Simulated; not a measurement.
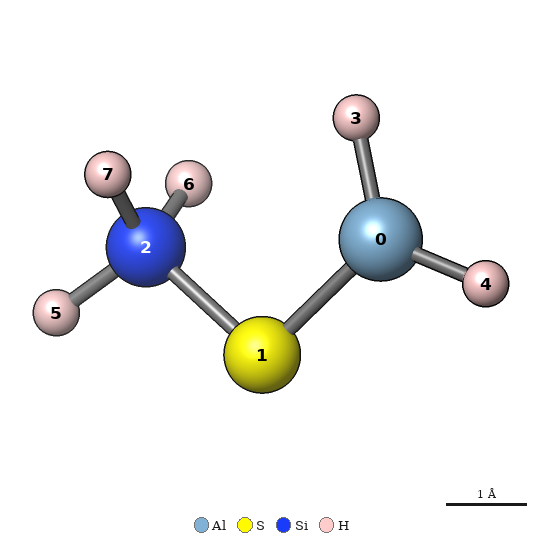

The picture shows the input geometry. Atoms are numbered from 0, in the order of the input.

Input:

```yaml
crystal:
  periodic: [false, false, false]
  atoms:
    - {symbol: Al, position_ang: [-0.555523, 1.279904, -1.211223]}
    - {symbol: S, position_ang: [0.804843, -0.422885, -1.185303]}
    - {symbol: Si, position_ang: [0.508066, -1.035553, 0.844835]}
    - {symbol: H, position_ang: [-1.349116, 1.626687, 0.112848]}
    - {symbol: H, position_ang: [-0.678892, 2.083866, -2.563598]}
    - {symbol: H, position_ang: [1.374974, -2.219474, 1.061493]}
    - {symbol: H, position_ang: [-0.907390, -1.408684, 1.092095]}
    - {symbol: H, position_ang: [0.895136, 0.039140, 1.792952]}
basis:
  gaussian: {orbitals: "6-31G*"}
magnetization: {spin_polarized: true, initial_magnetization: 0}
hamiltonian: {xc: {name: BLYP}, dispersion: d3bjatm}
md: {timestep: 2 fs, n_steps: 30, ensemble: nvt_langevin, temperature: 1000, initial_velocities: maxwell_boltzmann, friction: 0.01, seed: 250}
```

It was started with:

```sh
dft run in.yaml --threads 2 --pin off --events-out ev --progress --plain --max-ram 4352MiB
```

Result (its end):

```
mean field -25390.12857184 eV, -933.0700149680 hartree, gradient 2.0e-5 eV, S^2 0.000000; 1 other end points of the search recorded, 0 dependent functions left out
the calculation of the forces begins
reference -25390.12894478 eV, -933.0700286733 hartree; 24, 24 occupied and 43, 43 virtual orbitals, 848 factors
md step    30: t =    60.00 fs  T =   972.1 K  F+E_penalty+E_count = -25390.54643318 eV  E_kin = 1.005179 eV  (27 SCF iters, 5 dispersion substeps)
Total energy: -25390.54680612 eV, -933.0853847941 hartree
Atom 0 at    -0.442800     1.039218    -0.931478 Å, force    -1.477257     0.811718     0.782304 eV/Å
Atom 1 at     1.087401    -0.465766    -1.134641 Å, force     0.780675     0.154902    -0.747314 eV/Å
Atom 2 at     0.709719    -1.451751     0.686738 Å, force    -1.352836    -0.725399     2.008523 eV/Å
Atom 3 at    -1.793007     0.982826     0.086731 Å, force     0.898799    -0.206456    -0.606800 eV/Å
Atom 4 at    -0.241016     2.374829    -1.736934 Å, force     0.099507     0.125218    -0.291934 eV/Å
Atom 5 at     1.943952    -1.718556     1.532519 Å, force    -0.159217    -0.120637    -0.563883 eV/Å
Atom 6 at    -0.082313    -2.743758     0.290235 Å, force     0.603781     0.745238     0.578551 eV/Å
Atom 7 at    -0.146159    -0.575135     1.735941 Å, force     0.606549    -0.784584    -1.159446 eV/Å
Dipole moment:    -0.044023    -0.068141     0.081735 e Å
```

The calculation finished and met its thresholds.

Time and hardware: the run behind this (8 atoms in its input) took 46 s on 2 threads of Intel Xeon at 2.8 GHz. The host was shared, and the program was a development build.
